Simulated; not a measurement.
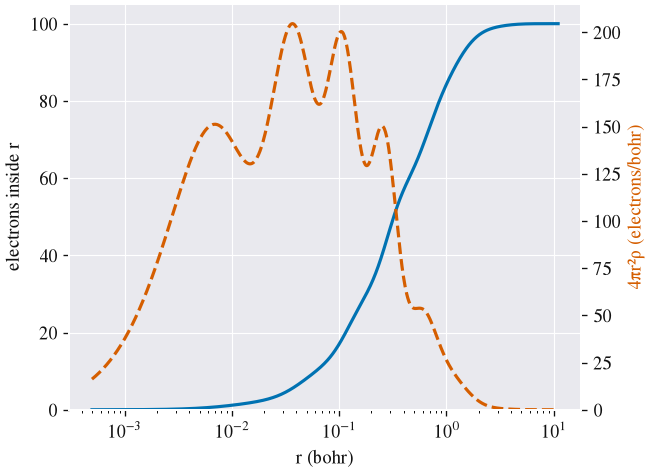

System: the Md⁺ ion, configuration [Rn] 5f13 7s1 (high spin). Level of theory: scalar-relativistic Kohn-Sham, PBE, spin-polarised, spherical densities, point nucleus. Computed with the in-house radial solver.

The plot shows the number of electrons inside radius r (solid) and the radial density 4πr²ρ (dashed).

Read the plot.

Answer. The count levels off at 100 electrons. Half of them lie within 0.323 bohr, 90 % within 1.27 bohr and 99 % within 2.84 bohr. The radial density has minima at 0.0148, 0.0648, 0.182 and 0.515 bohr, where the count stands at 1.8, 10.7, 30.3 and 63.6; these part the shells that the density resolves.

Time and hardware: the run behind this took 0.54 s of wall time on one thread (processor not recorded).
